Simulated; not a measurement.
# Run report: SiH$_{2}$O, single-point calculation

- system: SiH$_{2}$O
- method: MP2/def2-TZVP, RHF

The geometry was optimised with r2SCAN/def2-SVP.

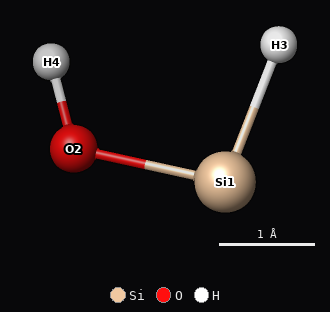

The input geometry (ball-and-stick view, seen at a tilt; atoms are numbered from 1 in the order of the input).

### The input
```yaml
basis:
  gaussian: {orbitals: def2-TZVP}
crystal:
  periodic: [false, false, false]
  atoms:
    - {symbol: Si, position_ang: [0.425752, 0.348609, 0.971482]}
    - {symbol: O, position_ang: [1.498909, -0.504664, 0.012489]}
    - {symbol: H, position_ang: [-0.490522, -0.846070, 1.370714]}
    - {symbol: H, position_ang: [1.363661, -1.455575, -0.097386]}
correlation: {method: mp2, frozen_orbitals: {H: 0, O: 1, Si: 5}}
magnetization: {spin_polarized: false, initial_magnetization: 0}
```

Hardware: 1 thread of Arm Neoverse V2, 24 GiB of memory available, shared host.

Run as:
```bash
dft run run.yaml --threads 1 --pin off --max-ram 3480MiB --events-out events.jsonl --progress --plain --runs-dir runs
```

### What the program printed
```
Functional definition: HF
  name "HF"
  exchange = exact_x
  correlation = 0
522 factors; integrals over basis functions are off by at most 1.5e-3 eV
mean field evaluation 1: about -9929.6358 eV, gradient 3.5e1 eV
mean field evaluation 2: about -9929.6437 eV, gradient 3.5e1 eV
mean field evaluation 4: about -9931.9059 eV, gradient 2.2e0 eV
mean field evaluation 8: about -9931.9289 eV, gradient 1.1e-1 eV
mean field -9931.92896906 eV, -364.9916575098 hartree, gradient 6.3e-6 eV, S^2 0.000000; 0 other end points of the search recorded, 0 dependent functions left out; unrestricted orbitals would lower it
mean field evaluation 16: about -9931.8605 eV, gradient 4.6e0 eV
6 core orbitals not correlated: weight in the atoms' cores, before any rotation towards them, 1.000 or more for the frozen orbitals, at most 0.000 for the correlated occupied ones
reference -9931.92896906 eV, -364.9916575098 hartree; 6, 6 occupied and 68, 68 virtual orbitals, 522 factors
second order -9.25964013 eV of doubles, -0.00000000 eV of singles
Total energy: -9941.18860920 eV, -365.3319430083 hartree
```

### Summary

```csv
quantity,value
outcome,converged
total energy,−365.331943 hartree
SCF energy,−364.991658 hartree
MP2 energy,−365.331943 hartree
correlation energy,−0.340285 hartree
basis functions,80
SCF solution under orbital rotations,stable within restricted orbitals
peak memory,0.092 GiB
```

Timing: the run behind this (4 atoms in its input) needed 0.4 s (wall time) on one thread of Arm Neoverse V2. The machine was shared, and the program was a development build.
